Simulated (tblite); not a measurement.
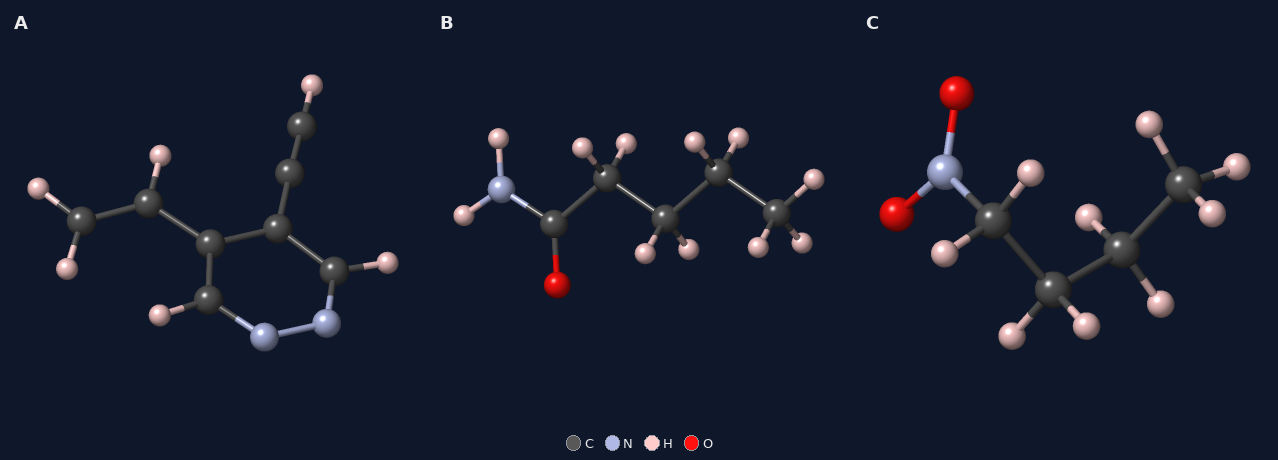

Source: calculation with tblite.

```xyz
18
charge 0, multiplicity 1
C    -2.8604    0.1232    0.3631
C    -1.5853   -0.3601   -0.3168
C    -0.3370    0.2454    0.3186
C     0.9384   -0.2405   -0.3632
C     2.1838    0.3596    0.2678
N     3.3372   -0.0555   -0.3157
O     2.1786    1.1310    1.1976
H    -2.8567   -0.1481    1.4164
H    -3.7361   -0.3225   -0.1040
H    -2.9446    1.2051    0.2897
H    -1.6174   -0.0935   -1.3762
H    -1.5315   -1.4500   -0.2531
H    -0.2942   -0.0164    1.3770
H    -0.3791    1.3341    0.2575
H     1.0086   -1.3295   -0.2960
H     0.9247    0.0285   -1.4228
H     3.3485   -0.6957   -1.0885
H     4.2136    0.2910    0.0368
```

Which picture belongs to the input above?

Answer. B. The file holds C5H11NO, `CCCCC(N)=O`.
